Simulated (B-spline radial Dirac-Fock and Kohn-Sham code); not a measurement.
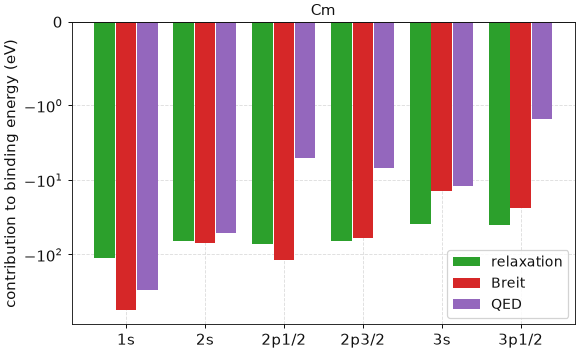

Bars give the relaxation, Breit and QED contributions (eV) to the binding energies of the deepest subshells, counted from the Koopmans value, on an axis that is logarithmic beyond ±1 eV. The figure is for atomic Cm, configuration [Rn] 5f5 6d3 7s2, which is not the ground configuration. Level of theory: Dirac–Fock ΔSCF (average of configuration, Fermi nucleus, Breit and QED terms, no correlation); calculated with a B-spline radial atomic code. Open shells are averaged over j.

**How does the QED term of 2p1/2 compare with that of 1s?**

−5.0 eV against −298 eV; the QED terms are weighted to the region near the nucleus, where s electrons have the most density.

**For which subshell is the relaxation energy largest in size?**

1s, −111 eV.

**Which correction is largest for 1s?**

Breit, −557 eV.
